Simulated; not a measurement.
# Bands of 1T-HfS₂ bilayer along high-symmetry lines in an electric field

1T-HfS₂ bilayer, with a = 3.614 Å in the plane. Computed with PBE (a plane-wave cutoff of 420 eV and 18 × 18 × 1 k-points). The field stands at right angles to the layer. Each panel has its zero at its own valence-band top.

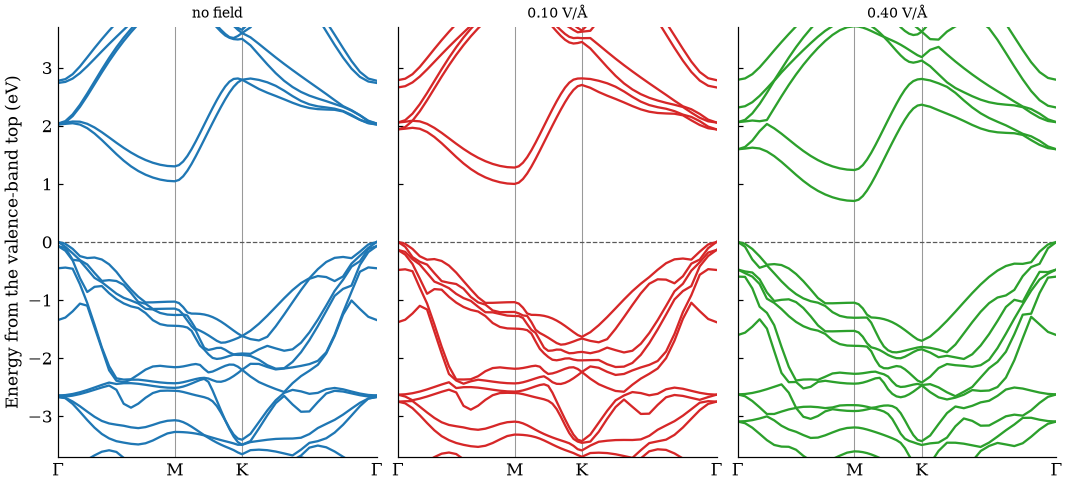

| field | gap on the path (eV) | smallest vertical gap (eV) | valence top | conduction bottom |
| --- | --- | --- | --- | --- |
| no field | 1.04 | 2.02 | Γ | M |
| 0.10 V/Å | 1.00 | 1.94 | Γ | M |
| 0.40 V/Å | 0.71 | 1.59 | Γ | M |

The gap on this path is largest with no field, 1.04 eV, and smallest with 0.40 V/Å, 0.71 eV. PBE as a rule gives too small a gap, so the measured one is probably larger. Spin–orbit coupling is left out.

Measured cost of the runs behind these results (PBE-D3(BJ), HfS2, 6 atoms, k-mesh 18×18×1, cutoff 420 eV), all on 4 threads of Arm Neoverse N1, shared host:

| run | runs | wall time |
| --- | --- | --- |
| SCF, bands and DOS | 1 | 45 s |
| SCF and bands | 2 | 49 to 53 s each |
